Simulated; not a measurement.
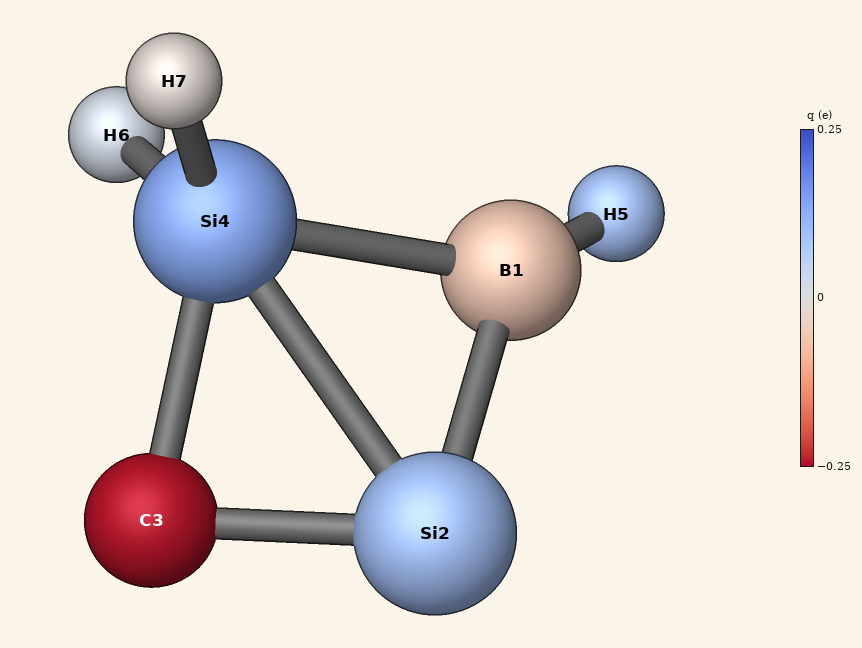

Atoms are coloured by their Mulliken charges. Computed geometry: PBE0-D4/def2-TZVP optimisation. No frequency run is at hand to confirm it as a minimum. Level of theory: RKS PBE0-D4/def2-TZVP.

Which atom carries the highest charge (most positive or least negative)?

Answer. Si4 (0.12 e).

And the lowest?

Answer. C3 (−0.24 e).

Give the Mulliken charges atom by atom.

```json
{"atom": "B1", "value (e)": "−0.05"}
{"atom": "Si2", "value (e)": "0.09"}
{"atom": "C3", "value (e)": "−0.24"}
{"atom": "Si4", "value (e)": "0.12"}
{"atom": "H5", "value (e)": "0.08"}
{"atom": "H6", "value (e)": "0.02"}
{"atom": "H7", "value (e)": "−0.01"}
```

Mulliken values depend strongly on the basis set and can even reverse the polarity of a bond.

The PBE0-D4/def2-TZVP run behind this (7 atoms in its input) took 28 s (wall time) on 2 threads of Arm Neoverse V1. The host was shared, and the program was a development build.
